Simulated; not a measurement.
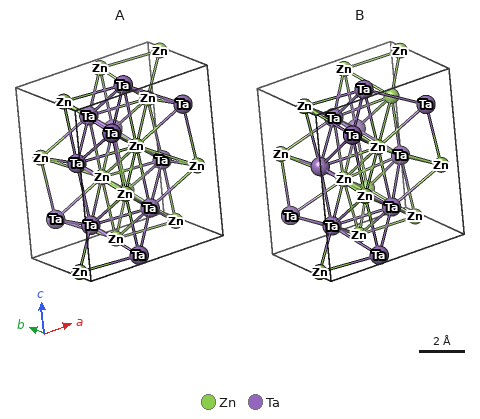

Two geometries of a crystal of TaZn (a generated structure, set up in P1) (coarse preliminary run), drawn at one scale. One is the start of a relaxation, the other its converged end. A ball-and-stick model of the cell of the calculation, seen slightly off an axis.

All numbers below come from an electronic-structure code, DFT PBE, scalar-relativistic, plane waves, PAW. Settings: plane-wave cutoff 420 eV; k-point mesh 2 × 2 × 2; occupations gaussian; smearing width 0.1 eV; mesh shifted by (0.5, 0.5, 0.5); no spin polarisation; cell and atoms relaxed; force threshold 0.04 eV/Å; at most 50 steps.

Which one is relaxed?

Answer. Structure B is the relaxed one. Case: elements placed on the hcp lattice with unlike neighbours. The largest move relative to the cell is that of a Ta atom, 0.34 Å roughly along [−3 −1 2]. Largest moves by element: Ta 0.34 Å, Zn 0.20 Å. Cell: a 6.818 → 6.931 Å (+1.7 %), b 6.818 → 6.884 Å (+1.0 %), c 7.650 → 7.460 Å (−2.5 %), α 76.1° → 72.9°, β 76.1° → 74.8°, γ 85.5° → 83.8°. Volume −2.0 %. Near-neighbour distances that change, for instance: Ta–Zn 2.831 → 3.221 Å, Zn–Zn 2.892 → 3.270 Å, Zn–Zn 2.882 → 3.178 Å, Ta–Zn 2.875 → 3.154 Å. The space group stays P1 (No. 1). After 6 accepted moves (7 points after the start) the energy has fallen by 1.294 eV per cell of the calculation. Largest force component: 0.94 eV/Å at the start, 0.021 eV/Å at the end. Pressure: −1.17 GPa at the start and 0.05 GPa at the end. The SCF was repeated once at an unchanged geometry on a basis and grid sized afresh for the cell, which shifted the energy by 1.6 meV per cell of the calculation at most. Cost: 36 s on 4 threads of Intel(R) Xeon(R) 6975P-C (Granite Rapids) (shared host), peak memory 1.3 GiB.

Limits of the set-up: the k-point mesh is coarse for a cell with partly filled bands.
